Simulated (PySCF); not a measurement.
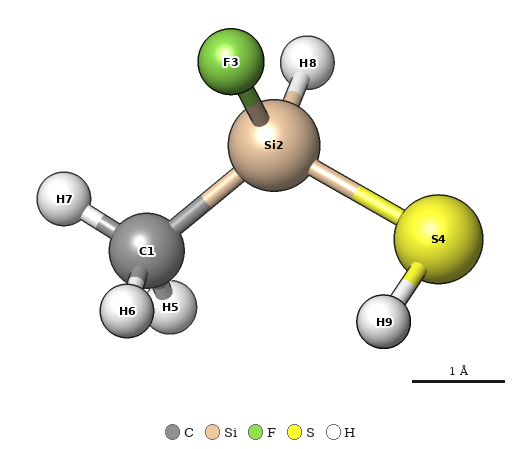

**Figure 1.** The structure as given in the input (ball-and-stick view, seen at a tilt; atoms are numbered from 1 in the order of the input).

# Excited-state calculation, with input and output: CH$_{5}$FSSi

CH$_{5}$FSSi, SMILES C[SiH](F)S, computed with ADC(2)/def2-SVP, RHF (PySCF 2.14.0).

The geometry comes from this level: PBE0-D4/def2-TZVP.

Input file (input.py):
```python
from pyscf import gto, adc

molecule = gto.M(
    atom='''
C       -0.235500       0.468400      -1.033000
Si       0.527400      -0.559600       0.304400
F        1.929800       0.112500       0.687600
S       -0.718800      -0.730200       2.016900
H       -1.176500       0.025100      -1.365000
H       -0.438600       1.481600      -0.677800
H        0.439900       0.537900      -1.889500
H        0.803200      -1.956200      -0.102900
H       -1.042300       0.574300       2.042100
''',
    verbose=3,
    charge=0,
    max_memory=40,
    basis='def2-svp',
)

mf = molecule.RHF()
mf.direct_scf_tol = 1e-08
mf.conv_tol = 1e-08
mf.max_cycle = 60
mf.kernel()

myadc = adc.ADC(mf, frozen=12)
myadc.method = 'adc(2)'

myadc.method_type = 'ee'
e, vec, osc, x = myadc.kernel(nroots=3)

roots = e * 27.211386
print('root  energy (eV)  strength')
for i, (w, f) in enumerate(zip(roots, osc), 1):
    print('%3d %10.4f %10.5f' % (i, w, f))
```

Run as:
```bash
OMP_NUM_THREADS=1 python input.py
```

The program's output:
```
converged SCF energy = -826.459218207487
MP2 correlation energy of reference state (a.u.) = -0.55829567
root  energy (eV)  strength
  1     7.0997    0.00093
  2     8.5016    0.03254
  3     8.7415    0.06478
```

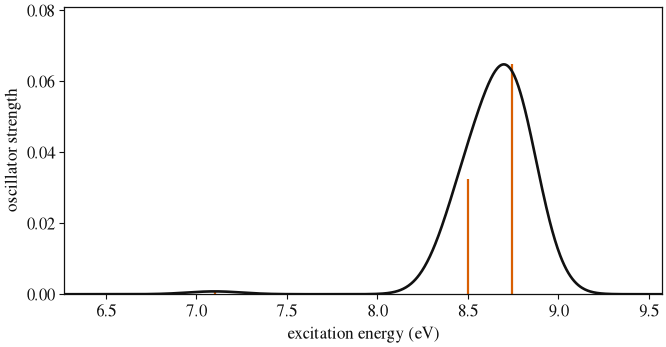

**Figure 2.** Computed excitations as sticks (degenerate states added up, dark ones marked on the axis), with a Gaussian envelope of 0.35 eV full width at half maximum, scaled to the tallest. Of the 3 states the lowest lies at 7.10 eV (f = 0.001); the strongest line is at 8.74 eV, or 142 nm (f = 0.065).

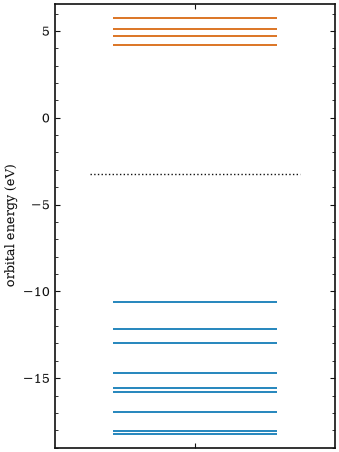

**Figure 3.** Orbital energies near the frontier (SCF reference); the dotted line parts filled from empty levels, and levels within 0.02 eV of each other stand side by side. Highest filled −10.60 eV, lowest empty 4.17 eV, 14.77 eV apart.

Results in brief:

| quantity | value |
| --- | --- |
| outcome | converged |
| SCF energy | −826.459218 hartree |
| correlation energy | −0.558296 hartree |
| basis functions | 89 |
| HOMO of the SCF reference | −10.60 eV |
| LUMO of the SCF reference | 4.17 eV |
| lowest excitation | 7.10 eV |
| hardware | 1 thread of Arm Neoverse V1, 24 GiB of memory available, shared host |
| wall time | 1.8 min |
| peak memory | 0.35 GiB |
